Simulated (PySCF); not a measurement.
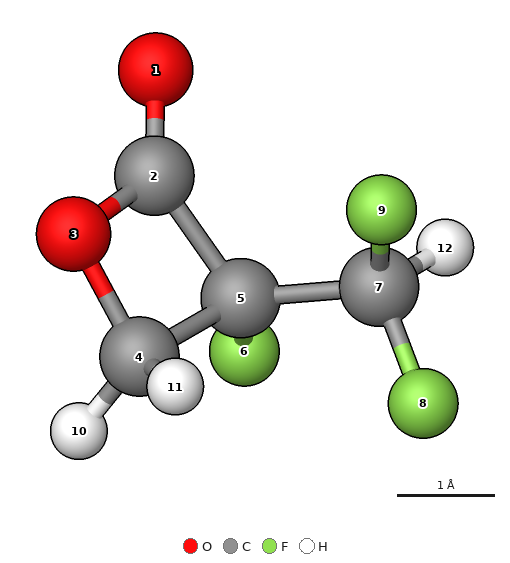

**Figure 1.** The structure as given in the input (ball-and-stick view, seen at a tilt; atoms are numbered from 1 in the order of the input).

**Spin–spin coupling calculation, with input and output: C4H3F3O2**

- system: C4H3F3O2
- method: PBE0/def2-SVP indirect spin-spin coupling, non-relativistic, gas phase (PySCF 2.14.0)

Some settings of this run were made unusual or wrong on purpose. The geometry comes from this level: GFN2-xTB. Figures and captions count atoms from 1; the log counts them from 0 in places.

**Output**
```
final grid: 11640 points
cycle   1  E = -602.7463471439  dE =  1.703e+00  |g| = 1.200e+00  |ddm| = 3.942e+00
cycle   2  E = -602.0626021041  dE =  6.837e-01  |g| = 2.281e+00  |ddm| = 3.227e+00
cycle   3  E = -602.9897030546  dE = -9.271e-01  |g| = 3.149e-01  |ddm| = 2.354e+00
cycle   4  E = -603.0056880977  dE = -1.599e-02  |g| = 1.384e-01  |ddm| = 3.698e-01
cycle   5  E = -603.0090916934  dE = -3.404e-03  |g| = 2.668e-02  |ddm| = 1.193e-01
cycle   6  E = -603.0092276841  dE = -1.360e-04  |g| = 8.184e-03  |ddm| = 2.799e-02
cycle   7  E = -603.0092391049  dE = -1.142e-05  |g| = 2.163e-03  |ddm| = 7.126e-03
cycle   8  E = -603.0092399579  dE = -8.530e-07  |g| = 4.838e-04  |ddm| = 2.530e-03
cycle   9  E = -603.0092400077  dE = -4.987e-08  |g| = 1.521e-04  |ddm| = 7.516e-04
cycle  10  E = -603.0092400124  dE = -4.639e-09  |g| = 3.776e-05  |ddm| = 1.934e-04
cycle  11  E = -603.0092400126  dE = -2.203e-10  |g| = 1.858e-05  |ddm| = 4.783e-05
converged SCF energy = -603.0092400126

Indirect spin-spin couplings (Hz)
  i      j    bonds     total        FC       PSO       DSO        SD
  0 O    5 F    3      3.097    -3.761     5.719     0.078     1.060
  0 O    7 F    4     -0.297    -1.648     0.737     0.175     0.439
  0 O    8 F    4     -1.753    -1.332    -0.596    -0.003     0.178
  1 C    5 F    2     53.729    55.949    -3.122     0.254     0.648
  1 C    7 F    3     26.810    27.312    -0.101    -0.178    -0.224
  1 C    8 F    3     -0.091    -0.080    -0.329     0.388    -0.070
  1 C    9 H    3      2.588     2.804    -0.011    -0.205         -
  1 C   10 H    3      6.490     6.725     0.003    -0.238         -
  1 C   11 H    3      0.619     0.560    -0.041     0.100         -
  2 O    5 F    3      5.205    -0.382     4.560     0.138     0.889
  2 O    7 F    4     -1.338    -1.331    -0.670     0.133     0.530
  2 O    9 H    2     -6.439    -6.007    -0.483     0.051         -
  2 O   10 H    2     -8.203    -7.781    -0.457     0.035         -
  3 C    5 F    2     55.176    52.275     1.329     0.081     1.491
  3 C    7 F    3     13.580    14.113    -0.642     0.165    -0.056
  3 C    8 F    3     -0.033    -0.088     0.202     0.109    -0.255
  3 C    9 H    1    213.265   212.604    -0.468     1.129         -
  3 C   10 H    1    207.488   206.759    -0.433     1.162         -
  3 C   11 H    3      3.322     3.447     0.270    -0.395         -
  4 C    5 F    1   -365.548  -403.434    20.604     1.285    15.997
  4 C    7 F    2     44.385    43.072    -0.420     0.280     1.453
  4 C    8 F    2     77.251    80.476    -3.658     0.312     0.121
  4 C    9 H    2     -7.091    -7.196    -0.033     0.138         -
  4 C   10 H    2     -3.364    -3.493    -0.044     0.174         -
  4 C   11 H    2      0.440     0.408    -0.235     0.268         -
  5 F    6 C    2     83.061    85.484    -2.853     0.316     0.114
  5 F    7 F    3    -17.990    -3.890   -10.831    -0.003    -3.267
  5 F    8 F    3     15.837    12.591   -12.094    -1.277    16.618
  5 F    9 H    3     16.602    15.569     0.845     0.576    -0.389
  5 F   10 H    3     14.779    14.807     1.419    -1.376    -0.071
  5 F   11 H    3      6.824     6.086     0.633     0.678    -0.573
  6 C    7 F    1   -373.572  -375.327    -9.741     1.233    10.263
  6 C    8 F    1   -363.473  -367.524    -8.117     1.253    10.915
  6 C    9 H    3      1.071     1.123     0.177    -0.229         -
  6 C   10 H    3      2.318     2.256    -0.229     0.290         -
  6 C   11 H    1    246.935   246.229    -0.918     1.623         -
  7 F    8 F    2    599.367   396.886   124.943    -0.208    77.746
  7 F   10 H    4      0.644     0.278    -0.561     1.150    -0.223
  7 F   11 H    2     70.996    73.618     1.092    -0.599    -3.114
  8 F   10 H    4      1.656     1.636    -0.841     1.018    -0.157
  8 F   11 H    2     67.223    69.579     1.302    -0.564    -3.093
  9 H   10 H    2     -9.394    -9.038     1.556    -1.912         -
 10 H   11 H    4     -0.855    -0.281     1.180    -1.755         -
```

This output came from the following input.

**Input**
```
{"job": {"kind": "j", "xc": "PBE0", "basis": "def2-SVP", "grid": 0, "scf": {"max_cycle": 97}}, "charge": 0, "multiplicity": 1}
O      0.931224     2.217491     0.809522
C      0.922291     1.096250     0.443839
O      1.850029     0.353953    -0.186466
C      1.042913    -0.838216    -0.192361
C     -0.107824    -0.070023     0.481019
F     -0.457141    -0.512149     1.725980
C     -1.381287     0.132104    -0.342495
F     -1.868446    -1.057713    -0.756510
F     -1.101754     0.836969    -1.457436
H      1.481561    -1.623281     0.424111
H      0.850501    -1.191301    -1.205900
H     -2.160868     0.655231     0.230671
```

The first line tells a small driver script what to run in PySCF; the rest is the geometry in Å.

Launched with:
```bash
OMP_NUM_THREADS=1 python <driver script> task.json out
```

**What the run reported**

| quantity | value |
| --- | --- |
| outcome | converged |
| total energy | −603.009240 hartree |
| HOMO | −8.58 eV |
| LUMO | −0.78 eV |
| dipole moment | 2.54 D |
| hardware | 1 CPU thread, shared host |
| wall time | 16 s |
| peak memory | 0.77 GiB |

**What went wrong**

Some settings of this run were drawn to be unusual or wrong; see grid = 0. It converged; results that depend on the unusual settings are not reference values.

Hardware: one thread of Arm Neoverse V1. The machine was shared with other jobs.
